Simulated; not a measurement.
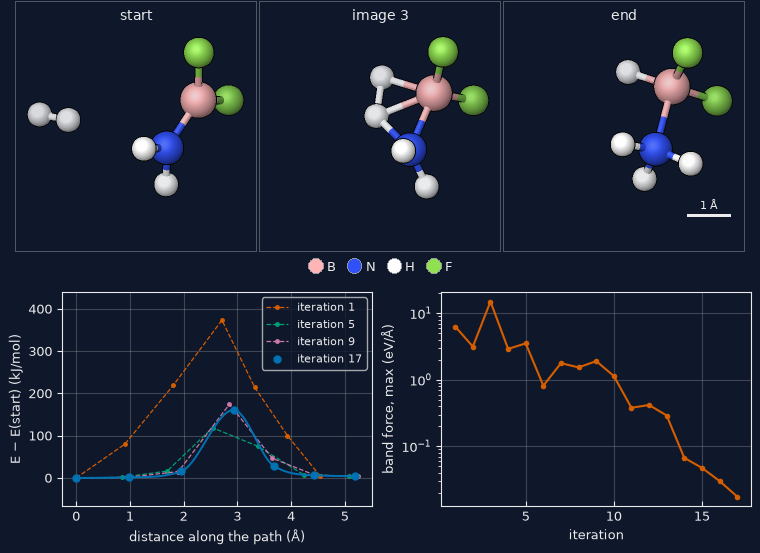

NEB run on BNH4F2, made up at the start of BNH$_{2}$F$_{2}$ and H$_{2}$. Images are numbered from 0 (start) to 6 (end). The plot follows the band through its iterations. The picture is a ball-and-stick view, seen at a tilt.

Level of theory: RKS PBE0-D4/def2-SVP. Run with 5 movable images; climbing image; force threshold 0.03 eV/Å; iteration limit 60; starting path through a guess of the saddle point.

Judge this run.

Answer. The result is final at these settings. The band converged in 17 iterations. The largest component of the band force went from 6.3 to 0.018 eV/Å. The climbing image converged on the top of the path. Its vibrational analysis gives one imaginary mode (1412i cm⁻¹), as a transition state must have. The first iteration put the highest image at 373.4 kJ/mol. The energy climbs by 160.7 kJ/mol to image 3 and then falls by 156.5 kJ/mol, so the end point sits at +4.2 kJ/mol.

Limits of the set-up: the start holds two separate molecules, 2.7 Å apart at their closest, whose relative position is a soft coordinate.

Cost: 2.7 min on 1 thread of Arm Neoverse V2 (shared host), peak memory 0.14 GiB.
